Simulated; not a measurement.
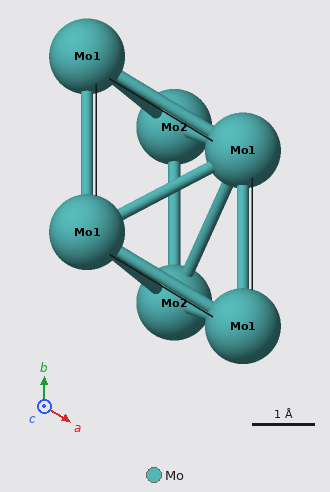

The input geometry (ball-and-stick view of the cell of the calculation, set on other vectors, along the c axis; atoms are numbered from 1 in the order of the input). Near neighbours in the crystal (not all of them lie inside the picture): Mo has 12 Mo at 2.74 to 3.22 Å.

## Single-point calculation of Mo

The run: single-point calculation of Mo (P-1, 2 atoms in the cell). Method and program: DFT, PBE, plane waves, PAW, spin-polarised.

The structure is a deliberately distorted cell. Figures and captions count atoms from 1; the log counts them from 0 in places.

### Input
```yaml
crystal:
  lattice:
    - [-2.122493, 4.226707, 2.060228]
    - [2.122937, -0.022448, 2.105567]
    - [2.102952, 2.104814, -0.002462]
  atoms:
    - { symbol: Mo, position: [0.941854, 0.891744, 0.999345], spin: 0.2 }
    - { symbol: Mo, position: [0.442292, 0.493763, 0.058031], spin: 0.2 }
kpoints:
  mp_grid: { grid: [4, 7, 7], shift: [0.5, 0.0, 0.0] }
magnetization:
  spin_polarized: true
scf:
  occupations: { method: gaussian, width: 0.0493 }
  initial_density: { chi_scale: 0.3 }
hamiltonian:
  pseudopotentials: { kind: paw }
  xc: pbe
basis:
  ecutwfc: 420
output:
  forces: true
  stress: true
  eigenvalues: true
  write_density: true
  write_potential: true
  elf: true
  volumetric_format: npy
```

Machine: 1 thread of an x86-64 CPU, shared host.

Command:
```bash
dft run input.yaml --threads 1 --pin off --max-ram 2560MiB --backend cpu --events-out ev --progress --plain --runs-dir out
```

### Output
```
Engine: dft, x86_64-unknown-linux-gnu
Pseudopotentials: kind: paw
Pseudopotential: Mo, paw, valence charge 14, recommended cutoff 420 eV (normal), Mo.paw
Functional definition: PBE
  parameter kappa = 0.804
  parameter beta = 0.06672455060314922
  exchange = pbe_x(kappa = kappa, mu = beta*pi^2/3)
  correlation = pbe_c(beta = beta)
Crystal: 2 atoms, lattice volume = 37.447 Å³
Basis set: ecut = 420 eV, 705 PW (Γ), exchange–correlation on 72×40×40 points (8 copies of the dense FFT grid, shifted against one another)
Bands: 19, of which v1, the nominal top of the filled ones, is band 14 counted from 1 (13 counted from 0)
Symmetry: 2 space group operations
Space group: P-1 (ITA 2), of the structure as read, at distance tolerance 3.3e-5 Å
Magnetic group: BNS 2.4 (UNI 4), of the structure as read, at distance tolerance 3.3e-5 Å
k-points: 98 of 196
Non-local potential: Mo, projectors of the file, l = 0: 3, l = 1: 2, l = 2: 2, l = 3: 1
PAW form: soft (Blöchl's): semilocal exchange-correlation on the pseudo side does not see the compensation charge
PAW one-centre angular grid: Mo, 590 points (default); XC on 64 Gauss nodes
Initial density: superposition of atomic densities (chi_scale 0.3, normalization cell)
Starting moments: Σ|m| = 0.4 μB on 2 of 2 sites
Initial wavefunctions: pseudopotential atomic-orbital guess
Functional: x = pbe(κ = 0.804, μ = 0.2195149727645171), c = pbe(β = 0.06672455060314922)
SCF iter   1: F=—  HF=-9911.924737 eV  |F-HF|=—  |Δ(HF+E_count)|=         —  Δρ=5.09e-2 (↑5.09e-2 ↓4.34e-2)  dr2=3.82e0  dr2_m=9.73e-3  M=0.128 μB ∫|m|=0.128 μB  β_m=0.30  ethr=3.10e-3  ⟨swp⟩=5.3  Hψ=15117  notcnv=0
Mixer restart at iter 1: flushing history
preconditioner: auto → Kerker (q_TF=auto, 2.599 Å⁻¹)  [metal: Δε(μ)=0.004 eV  Ē_g=4.441 eV  σ=0.049 eV  W_gap=0.05  n_scr=16 (ndim 8)  ℏωp=21.0 eV  f_vac=0.000  D(μ)=3.30/eV (n_scr^D=36)]
spin=Collinear: Kerker preconditioning applied to the charge; magnetization (m = ρ↑ − ρ↓) channel mixes plain (no charge-response kernel on spin).
SCF iter   2: F=—  HF=-9911.270980 eV  |F-HF|=—  |Δ(HF+E_count)|=   6.54e-1  Δρ=3.67e-2 (↑3.67e-2 ↓3.15e-2)  dr2=1.95e0  dr2_m=5.14e-3  M=0.116 μB ∫|m|=0.116 μB  β_m=0.65  ethr=3.10e-3  ⟨swp⟩=2.9  Hψ=7503  notcnv=0  defer=147
SCF iter   3: F=—  HF=-9910.703256 eV  |F-HF|=—  |Δ(HF+E_count)|=   5.68e-1  Δρ=4.91e-3 (↑4.86e-3 ↓4.91e-3)  dr2=1.53e-2  dr2_m=1.57e-4  M=0.060 μB ∫|m|=0.060 μB  β_m=0.82  ethr=3.10e-3  ⟨swp⟩=2.1  Hψ=7096  notcnv=0  defer=147
SCF iter   4: F=—  HF=-9910.711717 eV  |F-HF|=—  |Δ(HF+E_count)|=   8.46e-3  Δρ=7.93e-4 (↑7.93e-4 ↓6.51e-4)  dr2=4.71e-4  dr2_m=5.16e-5  M=0.032 μB ∫|m|=0.032 μB  β_m=0.91  ethr=5.47e-5  ⟨swp⟩=2.9  Hψ=8174  notcnv=0  defer=145
SCF iter   5: F=—  HF=-9910.711710 eV  |F-HF|=—  |Δ(HF+E_count)|=   6.84e-6  Δρ=2.88e-4 (↑2.52e-4 ↓2.88e-4)  dr2=1.17e-5  dr2_m=1.92e-5  M=0.020 μB ∫|m|=0.020 μB  β_m=0.96  ethr=1.68e-6  ⟨swp⟩=2.3  Hψ=5429  notcnv=0  defer=145
SCF iter   6: F=—  HF=-9910.711733 eV  |F-HF|=—  |Δ(HF+E_count)|=   2.36e-5  Δρ=1.22e-4 (↑1.22e-4 ↓1.07e-4)  dr2=3.22e-7  dr2_m=4.38e-6  M=0.009 μB ∫|m|=0.009 μB  β_m=0.98  ethr=4.17e-8  ⟨swp⟩=2.0  Hψ=6439  notcnv=0  defer=145
SCF iter   7: F=—  HF=-9910.711738 eV  |F-HF|=—  |Δ(HF+E_count)|=   4.86e-6  Δρ=3.59e-5 (↑2.60e-5 ↓3.59e-5)  dr2=2.32e-7  dr2_m=2.67e-7  M=0.002 μB ∫|m|=0.002 μB  β_m=0.99  ethr=1.15e-9  ⟨swp⟩=3.4  Hψ=8562  notcnv=0  defer=145
SCF iter   8: F=—  HF=-9910.711739 eV  |F-HF|=—  |Δ(HF+E_count)|=   3.65e-7  Δρ=4.64e-6 (↑4.64e-6 ↓4.44e-6)  dr2=2.08e-8  dr2_m=4.81e-10  M=0.000 μB ∫|m|=0.000 μB  β_m=0.99  ethr=8.29e-10  ⟨swp⟩=2.0  Hψ=6511  notcnv=0  defer=145
SCF iter   9: F=—  HF=-9910.711739 eV  |F-HF|=—  |Δ(HF+E_count)|=   2.40e-9  Δρ=1.05e-6 (↑9.47e-7 ↓1.05e-6)  dr2=7.29e-10  dr2_m=1.45e-10  M=0.000 μB ∫|m|=0.000 μB  β_m=1.00  ethr=7.44e-11  ⟨swp⟩=2.3  Hψ=5995  notcnv=0  defer=145
SCF iter  10: F=-9910.711739 eV  HF=-9910.711739 eV  |F-HF|=9.09e-12  |Δ(HF+E_count)|=  2.78e-10  Δρ=2.17e-7 (↑2.17e-7 ↓1.98e-7)  dr2=4.42e-11  dr2_m=3.28e-12  M=0.000 μB ∫|m|=0.000 μB  ethr=2.60e-12  ⟨swp⟩=7.3  Hψ=19412  notcnv=0
SCF 1 converged in 10 iterations: F = -9910.711739 eV  dr2 = 4.42e-11
  greatest PAW one-centre occupation: 0.998 electrons in one spin orbital (limit 2), on the Mo atom at site 1 (counted from 0), in its partial waves of l = 0
```

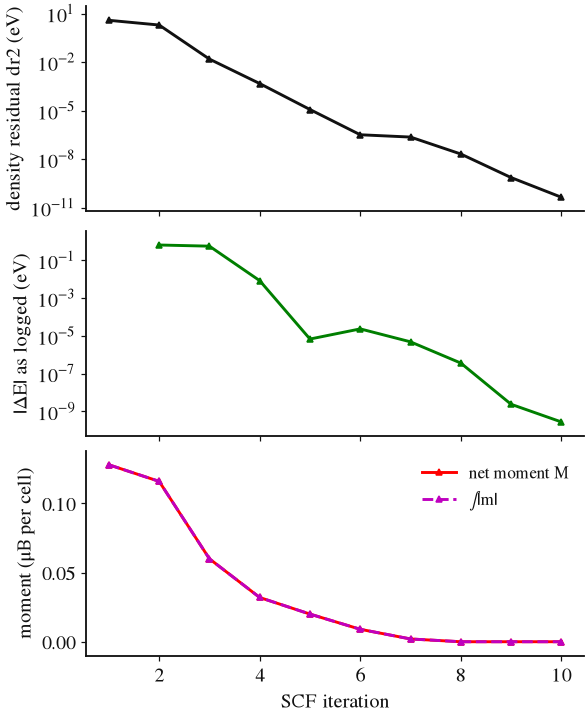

Convergence of the self-consistent field: density residual dr2, size of the energy change and magnetic moment against the SCF iteration. The residual falls at every step. The net moment goes from 0.1 to 0.0 μB per cell, and ∫|m| falls to zero.

```
WARN: the starting moments were not kept: the SCF closed with an absolute magnetisation of 8.5e-6 μB, where they sum to 0.4 μB in size (2 sites). That is at most 0.1 of that sum. Measured as dr2_m measures the in/out step, that magnetisation stands 1.4e-11 eV from none, at or under the dr2_threshold of 1.0e-7 eV: it is no larger than a step whose dr2_m would equal this threshold. The system may hold no moment; this SCF shows only that its start led to no more than that. To try another start: raise the starting moments (crystal.atoms[].spin, magnetization.per_species, magnetization.initial_magnetization, or on a non-collinear deck that types none of these the spinor_matrix: blocks that start its atoms; where the total moment is fixed, keep their sum and leave initial_magnetization as it is; typed ones take the place of any that the run laid by itself, positive ones on a crystal's lanthanoids without a Hubbard term where scf.initial_density.shell_occupations: [] is typed) or, if the notice of its spin-set hold's release reads "site moments contracting" or "site moments show no strong build", lengthen the hold (scf.mixing.spin_hold: { on: { confirm: 4 } }). Each may lead to a state that holds a moment. A second SCF, from the converged charge density, with the starting moments and any scf.initial_density.shell_occupations laid on it anew, would have followed, and was not run: the deck does not ask for one (magnetization.retry_lost_moments is false, the default). To let it run, set magnetization.retry_lost_moments: true and run the deck again, where that key's refused combinations let it; where memory then withholds it, that run's warning says so.
SCF converged after 10 iterations
Magnetization: 0.0000 μB (14.0000 up, 14.0000 down)
Absolute magnetization: 0.0000 μB (∫|ρ↑−ρ↓|, with the PAW one-centre terms)
Spin contamination: 0.0000 ħ² per cell (⟨S²⟩ above its minimum at these occupations)
Per-site moments (μB) at R_I (Å): [(3.1772706444176824e-6, 1.1310597932603788), (3.177270644695553e-6, 1.1310597932603788)]
Free energy (F): -9910.711739 eV
Harris-Foulkes:  -9910.711739 eV  (|F-HF|=9.09e-12)
Internal energy: -9910.707087 eV  (E = F + TS)
E sigma→0 (E₀):  -9910.709413 eV
Entropy (-TS):   -0.004652 eV (-2.326 meV/atom)
Fermi energy:    16.749904 eV
--- Per-component energies (eV) ---
  E_band       = -216.508421
  E_kinetic    = 870.567301
  E_local      = -1839.197645  (includes V_loc(G=0)·N_el)
  E_nonlocal   = 285.395889
  E_hartree    = 602.644030
  E_xc         = -362.353119
  E_vxc        = -451.754382  (∫ρ·V_xc dr)
  E_paw        = -6401.771556  (= ΣΔE_a)
  E_vpaw       = -286.807617  (= ΣTr[D̂ρ^β])
  E_aug_tail   = 0.000086  (compensation charges beyond the density's cutoff)
  E_ewald      = -3065.992075
  E_smearing   = -0.004652  (= −TS)
  E_closure    = 0.000000  (closes the sum)
  Σ components = -9910.711739   (vs F -9910.711739, Δ=0.00e0)
--- Forces (eV/Å), atoms counted from 1 ---
  atom   1  Mo    -0.04090195    -0.14949497    -0.12767330
  atom   2  Mo     0.04090195     0.14949497     0.12767330
  max |Σ_I F_I| component: 0.00e0 eV/Å
--- Stress (GPa, compression-positive) ---
      -30.225102      -0.380493      -0.946983
       -0.380493     -22.561121      -1.946030
       -0.946983      -1.946030     -25.091447
  P = ⅓ Tr σ = -25.9592 GPa (-259.592 kbar)
--- Band table (eV; the first three rows and the last of 196) ---
  k-point 0 ↑: bands = ["-44.1540", "-44.0266", "-18.5490", "-17.8632", "-17.8402", "-17.8053", "-17.7493", "-17.6771", "10.6052", "12.8576", "15.7080", "15.9926", "16.2453", "16.2963", "16.5128", "17.5195", "18.0499", "18.0890", "19.2972"]
  k-point 1 ↑: bands = ["-44.1393", "-44.0128", "-18.5314", "-17.9437", "-17.8954", "-17.8657", "-17.8222", "-17.6735", "11.0792", "13.3932", "15.4315", "15.7248", "16.0855", "16.6522", "16.6813", "16.7616", "17.8156", "18.2097", "19.2427"]
  k-point 2 ↑: bands = ["-44.0938", "-43.9943", "-18.4420", "-18.1762", "-18.1211", "-17.9643", "-17.8675", "-17.7085", "12.4166", "13.8240", "14.3909", "15.4020", "15.7628", "16.4254", "17.0232", "17.9948", "18.3393", "18.6564", "19.3221"]
  k-point 97 ↓: bands = ["-44.0963", "-44.0562", "-18.2852", "-18.0739", "-17.9430", "-17.8791", "-17.7899", "-17.7750", "12.3061", "13.0328", "14.9129", "15.0448", "16.0680", "16.5982", "16.7006", "17.0276", "17.5022", "18.0575", "19.3483"]
```

### File rho_z.tsv
```
# z_ang	rho[e/angstrom^3]	rho_spin[e/angstrom^3]
# format = dft-planar-average/11
# lattice	-2.122493000	4.226707000	2.060228000
# lattice	2.122937000	-0.022448000	2.105567000
# lattice	2.102952000	2.104814000	-0.002462000
# sites	2
# site	42	1.995612377	6.064358372	3.815600334
# site	42	0.231502475	1.980499162	1.950730569
0.000000	1.432784e0	6.889171e-7
0.148767	1.438734e0	6.983904e-7
0.297534	1.364137e0	5.899265e-7
0.446301	1.212712e0	4.245476e-7
0.595068	1.002593e0	2.765700e-7
0.743835	7.711427e-1	1.804268e-7
0.892602	5.622848e-1	1.254630e-7
1.041369	4.064421e-1	8.846371e-8
1.190136	3.099383e-1	5.996673e-8
1.338904	2.598328e-1	4.121276e-8
1.487671	2.389428e-1	3.232168e-8
1.636438	2.376240e-1	3.173943e-8
1.785205	2.552570e-1	3.932034e-8
1.933972	3.000750e-1	5.654230e-8
2.082739	3.886307e-1	8.374196e-8
2.231506	5.355295e-1	1.193051e-7
2.380273	7.379443e-1	1.703343e-7
2.529040	9.687079e-1	2.589915e-7
2.677807	1.184701e0	4.001984e-7
2.826574	1.346412e0	5.671404e-7
```

### File v_z.tsv
```
# z_ang	v_es[eV]	v_tot_up[eV]	v_tot_dn[eV]
# format = dft-planar-average/11
# xc	pbe
# density_cutoff_ev	1680
# datasets	Mo=:simpson_from_first_knot:soft
# lattice	-2.122493000	4.226707000	2.060228000
# lattice	2.122937000	-0.022448000	2.105567000
# lattice	2.102952000	2.104814000	-0.002462000
# sites	2
# site	42	1.995612377	6.064358372	3.815600334
# site	42	0.231502475	1.980499162	1.950730569
0.000000	-3.826483e0	-1.856828e1	-1.856828e1
0.148767	-3.909788e0	-1.866913e1	-1.866913e1
0.297534	-2.878663e0	-1.741788e1	-1.741788e1
0.446301	-8.366766e-1	-1.492353e1	-1.492352e1
0.595068	2.007958e0	-1.142244e1	-1.142244e1
0.743835	5.349826e0	-7.286344e0	-7.286343e0
0.892602	8.799541e0	-3.005637e0	-3.005637e0
1.041369	1.193116e1	8.780327e-1	8.780323e-1
1.190136	1.438472e1	3.907608e0	3.907608e0
1.338904	1.598189e1	5.855606e0	5.855606e0
1.487671	1.675195e1	6.773081e0	6.773081e0
1.636438	1.680272e1	6.832584e0	6.832584e0
1.785205	1.614482e1	6.051586e0	6.051586e0
1.933972	1.467552e1	4.264679e0	4.264679e0
2.082739	1.234251e1	1.387252e0	1.387252e0
2.231506	9.291525e0	-2.395038e0	-2.395038e0
2.380273	5.862148e0	-6.650985e0	-6.650984e0
2.529040	2.478228e0	-1.084157e1	-1.084156e1
2.677807	-4.612136e-1	-1.446291e1	-1.446291e1
2.826574	-2.637106e0	-1.712388e1	-1.712387e1
```

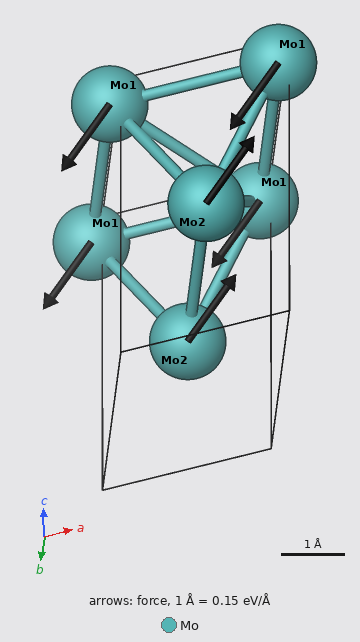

Forces on the atoms as black arrows (ball-and-stick view of the cell of the calculation, set on other vectors, seen at an oblique angle; atoms are numbered from 1 in the order of the input). The largest act on Mo1, Mo2 (0.20 eV/Å). The geometry is not a stationary point of this energy.

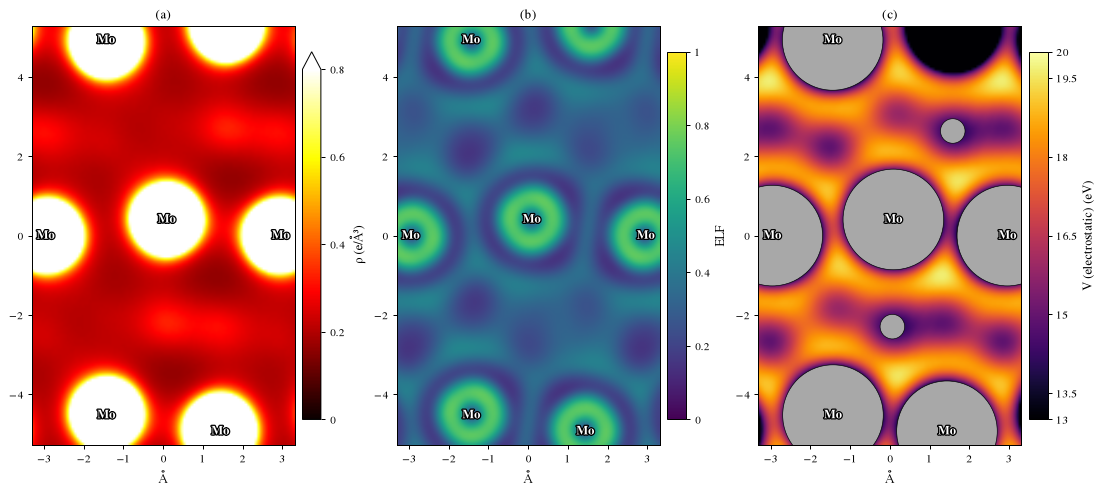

(a) valence pseudo-density; (b) electron localisation function; (c) electrostatic potential (local pseudopotential plus Hartree) felt by an electron on the (111) plane of the conventional cell. Grey discs, where drawn, cover atomic cores. The plane passes through Mo nuclei. Mo–Mo (2.90 Å): the density is about 0.29 e/Å³ at the midpoint; the ELF is about 0.35 at the midpoint (no localised pair between them). Mo–Mo (3.08 Å): ρ is about 0.23 e/Å³ halfway; the ELF is about 0.30 at the midpoint (no shared electron pair). Away from the nuclei the density in this plane falls to 0.16 e/Å³ at its lowest. The strong features right at Mo lie inside the PAW spheres (semicore, d or f shells) and say nothing about bonding. Outside the cores the potential energy rises away from the atoms and is highest about 1.8 Å from the nearest atoms; outside the discs it spans about 6 eV, and its zero is arbitrary. Core electrons are frozen (PAW), so the fields are smoothed inside the atomic spheres.

### Key numbers

```json
{"quantity": "outcome", "value": "converged"}
{"quantity": "space group (tolerance 0.01 Å)", "value": "P-1 (2)"}
{"quantity": "electrons treated", "value": "28"}
{"quantity": "free energy", "value": "−9910.7117 eV"}
{"quantity": "Fermi energy", "value": "16.750 eV"}
{"quantity": "net moment of the cell", "value": "0.00 μB"}
{"quantity": "integrated absolute moment", "value": "0.00 μB"}
{"quantity": "pressure", "value": "−25.96 GPa"}
{"quantity": "largest force (length of the vector)", "value": "0.201 eV/Å"}
{"quantity": "wall time", "value": "17 s"}
{"quantity": "peak memory", "value": "0.44 GiB"}
```

### Remarks

Settings chosen away from the usual ones: scf.initial_density.chi_scale set to 0.3; magnetization set to {"spin_polarized": true} (from {"spin_polarized": false}). The program warns: some starting moments were not kept. The cell is under a tension of 26 GPa at this level, so it is not at its equilibrium volume.
